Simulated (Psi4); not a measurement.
# r2SCAN/def2-TZVPP (core potential) run of I2 (iodine)

Aim: the vertical singlet–triplet gap of I2 (iodine) at r2SCAN/def2-TZVPP (core potential), from 2 runs. 

The calculation is run with Psi4 1.11.

2 further runs of the same task are left out: 1 that didn't finish, 1 set aside as unsound or not needed.

**1. The structure to begin with**

The species is I2 (2 atoms), meant as a singlet with charge 0. SMILES: `II`. Geometry: relaxed at PBE0-D4/def2-TZVP.

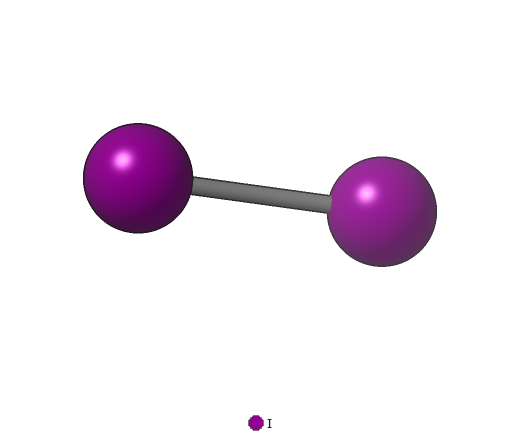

Viewed from a chosen angle; iodine purple.

**2. Energy and forces at r2SCAN/def2-TZVPP (core potential)**

File calc.dat:

```
memory 1600 mb

molecule system {
  0 1
  I
  I 1 2.65569
  units angstrom
  symmetry c1
  no_reorient
  no_com
}

set puream true
set e_convergence 1e-09
set d_convergence 1e-08
set scf_type pk
set dft_radial_points 99
set dft_spherical_points 590

gradient('r2scan/def2-TZVPP')
print_variables()
```

On the command line:

```sh
$ psi4 -n 1 calc.dat calc.out
```

calc.out:

```text
[...]
    !!!  WARNING: ECP capability is in beta. Please check occupations closely.  !!!
[...]
  Running in c1 symmetry.
[...]
  Nuclear repulsion =  124.538540518189251
[...]
  Multiplicity = 1
[...]
  Nalpha       = 25
  Nbeta        = 25
[...]
    Number of basis functions: 100
[...]
   @RKS iter   1:  -595.33477930295044   -4.18299e+00   9.92508e-03 ADIIS/DIIS
[...]
   @RKS iter   9:  -595.66341514136843   -1.59162e-12   3.66201e-09 DIIS
[...]
    Orbital Energies [Eh]
    ---------------------
    Doubly Occupied:
       1A     -6.812736     2A     -6.812732     3A     -4.837231
       4A     -4.837037     5A     -4.820286     6A     -4.820286
       7A     -4.820274     8A     -4.820274     9A     -1.889882
      10A     -1.884950    11A     -1.883102    12A     -1.883102
      13A     -1.881704    14A     -1.881704    15A     -1.868929
      16A     -1.868928    17A     -1.868803    18A     -1.868802
      19A     -0.723016    20A     -0.634409    21A     -0.367486
      22A     -0.302271    23A     -0.302271    24A     -0.238874
      25A     -0.238874
[...]
  @RKS Final Energy:  -595.66341514136843
   => Energetics <=
    Nuclear Repulsion Energy =            124.5385405181892509
    One-Electron Energy =               -1284.1071280836686128
    Two-Electron Energy =                 608.5937507329798564
    DFT Exchange-Correlation Energy =     -44.6885783088688413
    Empirical Dispersion Energy =           0.0000000000000000
    VV10 Nonlocal Energy =                  0.0000000000000000
    Total Energy =                       -595.6634151413684322
[...]
 Multipole Moments:
 ------------------------------------------------------------------------------------
     Multipole            Electronic (a.u.)      Nuclear  (a.u.)        Total (a.u.)
 ------------------------------------------------------------------------------------
 L = 1.  Multiply by 2.5417464519 to convert [e a0] to [Debye]
 Dipole X            :         -0.0000000            0.0000000           -0.0000000
 Dipole Y            :         -0.0000000            0.0000000           -0.0000000
 Dipole Z            :          0.0000000            0.0000000            0.0000000
 Magnitude           :                                                    0.0000000
[...]
  -Total Gradient:
     Atom            X                  Y                   Z
    ------   -----------------  -----------------  -----------------
       1        0.000000000003     0.000000000061     0.003200313276
       2       -0.000000000003    -0.000000000061    -0.003200313276
[...]
```

Run time: 23 s. Hardware: 1 thread of Intel Xeon Platinum 8375C at 2.90GHz (Ice Lake), shared host; peak memory 0.69 GiB.

**3. The triplet: a single-point energy at U-r2SCAN/def2-TZVPP (core potential)**

File calc.in:

```
memory 1600 MB

molecule geom {
  0 3
  I
  I 1 r2

  r2 = 2.65569
  symmetry c1
}

set globals {
  basis                def2-TZVPP
  reference            uks
  puream               true
  e_convergence        1e-09
  d_convergence        1e-08
  scf_type             pk
  dft_radial_points    99
  dft_spherical_points 590
  maxiter              100
}

e, wfn = energy('r2scan', return_wfn=True)
oeprop(wfn, 'MULLIKEN_CHARGES', 'QUADRUPOLE', 'DIPOLE', title='R2SCAN')
```

On the command line:

```sh
$ psi4 -i calc.in -o calc.out -n 1
```

calc.out:

```text
[...]
    !!!  WARNING: ECP capability is in beta. Please check occupations closely.  !!!
[...]
  Running in c1 symmetry.
[...]
  Nuclear repulsion =  124.538540518189251
[...]
  Multiplicity = 3
[...]
  Nalpha       = 26
  Nbeta        = 24
[...]
    Number of basis functions: 100
[...]
   @UKS iter   1:  -595.25994763835854   -4.10816e+00   1.00533e-02 DIIS/ADIIS
[...]
   @UKS iter  39:  -595.60202455984415   -2.28511e-11   1.98564e-09 DIIS
[...]
   @S^2 Observed:                2.007312020E+00
[...]
    Orbital Energies [Eh]
    ---------------------
    Alpha Occupied:
       1A     -6.811344     2A     -6.811342     3A     -4.828345
       4A     -4.828333     5A     -4.827584     6A     -4.827397
       7A     -4.817683     8A     -4.817671     9A     -1.885908
      10A     -1.884344    11A     -1.882964    12A     -1.882400
      13A     -1.875425    14A     -1.875323    15A     -1.875199
      16A     -1.874046    17A     -1.872791    18A     -1.871391
      19A     -0.733818    20A     -0.652697    21A     -0.369740
      22A     -0.330052    23A     -0.306611    24A     -0.272354
      25A     -0.246062    26A     -0.178039
    Alpha Virtual:
[...]
  @UKS Final Energy:  -595.60202455984415
   => Energetics <=
    Nuclear Repulsion Energy =            124.5385405181892509
    One-Electron Energy =               -1284.1237534256190429
    Two-Electron Energy =                 608.6900849691992335
    DFT Exchange-Correlation Energy =     -44.7068966216135308
    Empirical Dispersion Energy =           0.0000000000000000
    VV10 Nonlocal Energy =                  0.0000000000000000
    Total Energy =                       -595.6020245598441534
[...]
 Multipole Moments:
 ------------------------------------------------------------------------------------
     Multipole            Electronic (a.u.)      Nuclear  (a.u.)        Total (a.u.)
 ------------------------------------------------------------------------------------
 L = 1.  Multiply by 2.5417464519 to convert [e a0] to [Debye]
 Dipole X            :          0.0000000            0.0000000            0.0000000
 Dipole Y            :         -0.0000000            0.0000000           -0.0000000
 Dipole Z            :         -0.0000000            0.0000000           -0.0000000
 Magnitude           :                                                    0.0000000
 L = 2.  Multiply by 1.3450342976 to convert [e a0^2] to [Debye ang]
 Quadrupole XX       :        -38.1008256            0.0000000          -38.1008256
 Quadrupole XY       :         -0.0005012            0.0000000           -0.0005012
[...]
  Mulliken Charges: (a.u.)
   Center  Symbol    Alpha    Beta     Spin     Total
       1     I    13.00000 12.00000  1.00000  0.00000
       2     I    13.00000 12.00000  1.00000 -0.00000
   Total alpha = 26.00000, Total beta = 24.00000, Total charge =  0.00000
    Psi4 run time: 0:00:46.69
```

Run time: 48 s. Hardware: 1 thread of Intel Xeon Platinum 8375C at 2.90GHz (Ice Lake), shared host; peak memory 0.69 GiB.

**4. What came out**

Level: r2SCAN/def2-TZVPP (core potential).

| quantity | value |
| --- | --- |
| singlet: total energy | -595.66342 Eh |
| singlet: dipole moment | 0.00 D |
| singlet: HOMO energy | -6.50 eV |
| singlet: LUMO energy | -4.32 eV |
| singlet: HOMO–LUMO gap | 2.18 eV |
| singlet: largest force on an atom | 0.165 eV/Å |
| triplet: total energy | -595.60202 Eh |
| triplet: dipole moment | 0.00 D |
| triplet: HOMO energy (highest over α and β) | -4.84 eV |
| triplet: ⟨S²⟩ | 2.007 |
| vertical energy of the triplet above the singlet | 1.671 eV |

What this shows: At this shape the triplet lies 1.67 eV (39 kcal/mol) above the singlet.
